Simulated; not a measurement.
**Run report: Al, single-point calculation**

System: Al (Fm-3m, 1 atom in the cell).
Method: DFT, LDA, all-electron LAPW.

The run did not end well. Figures and captions count atoms from 1; the log counts them from 0 in places.

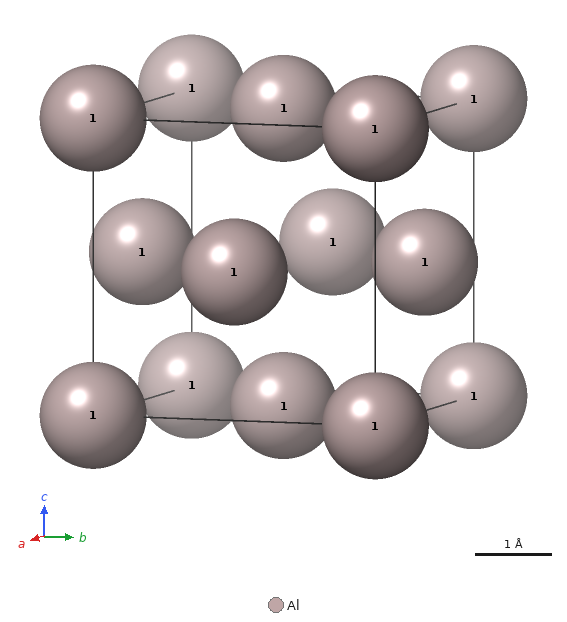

Figure 1. The structure (spheres-only view of the cell 4 times as large as that of the calculation, set on its symmetry axes, seen slightly off an axis; atoms are numbered from 1 in the order of the input). An atom can appear more than once, as a periodic image.

## Input
```yaml
crystal:
  lattice:
    - [0.0, 1.9915896829, 1.9915896829]
    - [1.9915896829, 0.0, 1.9915896829]
    - [1.9915896829, 1.9915896829, 0.0]
  atoms:
    - { symbol: Al, position: [0.0, 0.0, 0.0] }
  symmetry: { detect: false }
kpoints:
  mp_grid: { grid: [16, 16, 16] }
  band_path:
    path:
      - [0.0, 0.0, 0.0]
      - [0.5, 0.0, 0.5]
      - [0.625, 0.25, 0.625]
      - [0.375, 0.375, 0.75]
      - [0.0, 0.0, 0.0]
      - [0.5, 0.5, 0.5]
      - [0.5, 0.25, 0.75]
      - [0.5, 0.0, 0.5]
    npoints: 14
scf:
  occupations: { method: gaussian, width: 0.15 }
hamiltonian:
  xc: lda
  pseudopotentials: { kind: all_electron, lapw: { basis_error: 0.001 } }
output:
  forces: true
  stress: true
  eigenvalues: true
  populations: true
magnetization:
  spin_polarized: true
```

Run on 1 thread of Arm Neoverse V1, 112 GiB of memory available, shared host.

Launched with:
```bash
dft run input.yaml --threads 1 --pin off --max-ram 2048MiB --backend cpu --events-out ev --progress --plain --runs-dir out
```

## The program's output
```
Al: projections on atomic orbitals take those of the free atom 1s2 2s2 2p6 3s2 3p1, of charge +0.00 (hamiltonian.pseudopotentials.projection_atoms)
LAPW: plane waves up to 6.022 Å⁻¹, error target 1.0e-3 eV per atom; small_component_spin mean_spin; Al in spheres of 1.408 Å, 11 of its electrons in bands, Dirac shells [] (how accurate: hamiltonian.pseudopotentials.lapw.basis_error, Limitations)
Engine: dft, aarch64-unknown-linux-gnu
Pseudopotentials: kind: all_electron
Pseudopotential: Al, LAPW, valence charge 11, lapw/all_electron/scalar/gaussian/Al, Koelling and Harmon's equation, gaussian nucleus
Functional definition: SPW92
  exchange = slater_x
  correlation = pw_c
Crystal: 1 atoms, lattice volume = 15.799 Å³
Basis set: ecut = 138.16843949504977 eV, 59 PW (Γ), exchange–correlation at level 2
Bands: 10, of which v1, the nominal top of the filled ones, is band 6 counted from 1 (5 counted from 0)
Symmetry: 1 space group operations
k-points: 2052 of 4096 (time reversal used)
Non-local potential: Al, projectors of the file, none
Initial density: superposition of atomic densities (chi_scale 0.1, normalization cell)
Initial wavefunctions: plane waves of lowest kinetic energy (no species holds an atomic orbital)
Functional: x = slater, c = lda
iter 1 solved again at ethr=9.61e-5 eV; its pass at ethr=1.00e-1 eV (dr2=1.06e-2 eV) is discarded
SCF iter   1: F=—  HF=-6582.570578 eV  |F-HF|=—  |Δ(HF+E_count)|=         —  Δρ=1.93e-2 (↑1.92e-2 ↓1.93e-2)  dr2=9.85e-3  dr2_m=4.96e-2  M=0.582 μB ∫|m|=0.582 μB  ethr=9.61e-5  ⟨swp⟩=3.4  Hψ=158972  notcnv=0
Mixer restart at iter 1: flushing history
SCF iter   2: F=—  HF=-6582.920740 eV  |F-HF|=—  |Δ(HF+E_count)|=         —  Δρ=1.59e-2 (↑1.59e-2 ↓1.57e-2)  dr2=1.06e-2  dr2_m=3.18e-2  M=0.116 μB ∫|m|=0.116 μB  β_m=0.30  ethr=8.96e-5  ⟨swp⟩=2.8  Hψ=135974  notcnv=0
preconditioner: auto → none  [metal: Δε(μ)=0.030 eV  Ē_g=13.556 eV  σ=0.150 eV  W_gap=0.11  n_scr=0 (ndim 8)  ℏωp=16.2 eV  f_vac=0.000  D(μ)=0.40/eV (n_scr^D=0)]
SCF iter   3: F=—  HF=-6582.939521 eV  |F-HF|=—  |Δ(HF+E_count)|=   1.88e-2  Δρ=1.20e-2 (↑1.20e-2 ↓1.19e-2)  dr2=5.01e-3  dr2_m=1.86e-2  M=0.086 μB ∫|m|=0.086 μB  β_m=0.65  ethr=8.96e-5  ⟨swp⟩=2.0  Hψ=113523  notcnv=0
iter 4 solved again at ethr=1.59e-7 eV; its pass at ethr=4.56e-5 eV (dr2=1.75e-5 eV) is discarded
SCF iter   4: F=—  HF=-6582.974674 eV  |F-HF|=—  |Δ(HF+E_count)|=   3.52e-2  Δρ=9.09e-4 (↑8.99e-4 ↓9.09e-4)  dr2=1.75e-5  dr2_m=1.11e-4  M=0.006 μB ∫|m|=0.006 μB  β_m=0.70  ethr=1.59e-7  ⟨swp⟩=2.2  Hψ=211127  notcnv=0
Mixer restart at iter 4: flushing history
SCF iter   5: F=—  HF=-6582.974873 eV  |F-HF|=—  |Δ(HF+E_count)|=         —  Δρ=8.83e-5 (↑8.82e-5 ↓8.83e-5)  dr2=2.71e-6  dr2_m=7.21e-13  M=-0.000 μB ∫|m|=0.000 μB  β_m=0.70  ethr=1.59e-7  ⟨swp⟩=3.0  Hψ=119758  notcnv=0
SCF iter   6: F=—  HF=-6582.974866 eV  |F-HF|=—  |Δ(HF+E_count)|=   7.41e-6  Δρ=2.32e-5 (↑2.32e-5 ↓2.31e-5)  dr2=2.06e-7  dr2_m=2.05e-13  M=0.000 μB ∫|m|=0.000 μB  β_m=0.78  ethr=2.47e-8  ⟨swp⟩=2.0  Hψ=113208  notcnv=0
iter 7 met the thresholds in force, and the SCF goes on: an eigenvalue changes by 1.42 meV, over its tolerance of 0.50 meV (output.eigenvalues, Limitations)
SCF iter   7: F=-6582.974866 eV  HF=-6582.974866 eV  |F-HF|=4.58e-8  |Δ(HF+E_count)|=   3.27e-7  Δρ=2.62e-6 (↑2.62e-6 ↓2.60e-6)  dr2=2.80e-9  dr2_m=2.94e-14  M=0.000 μB ∫|m|=0.000 μB  β_m=0.72  ethr=1.87e-9  ⟨swp⟩=2.0  Hψ=113208  notcnv=0
```

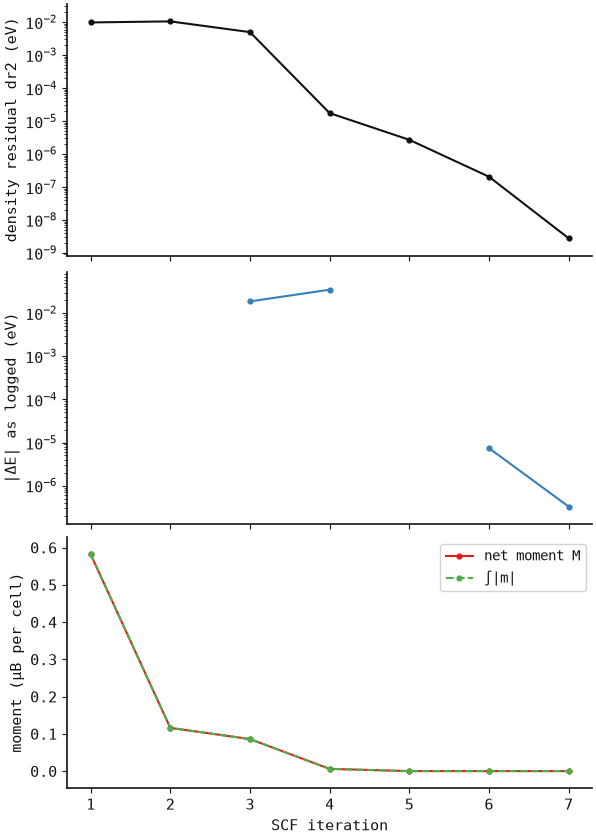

Figure 2. Convergence of the self-consistent field: density residual dr2, size of the energy change and magnetic moment against the SCF iteration. The run ended after 7 iterations. The net moment goes from 0.6 to 0.0 μB per cell, and ∫|m| falls to zero.

## What the run reported

- outcome: stopped at the time limit
- space group (tolerance 0.01 Å): Fm-3m (225)
- wall time: 2.2 min
- peak memory: 0.93 GiB

## What went wrong

Settings chosen away from the usual ones: scf.occupations.method = "gaussian", scf.occupations.width = 0.15, crystal.symmetry = {"detect": false}, magnetization = {"spin_polarized": true}. The run was cut off by its time limit, so the output is incomplete. The program warns: spin is on but no starting moments are given.
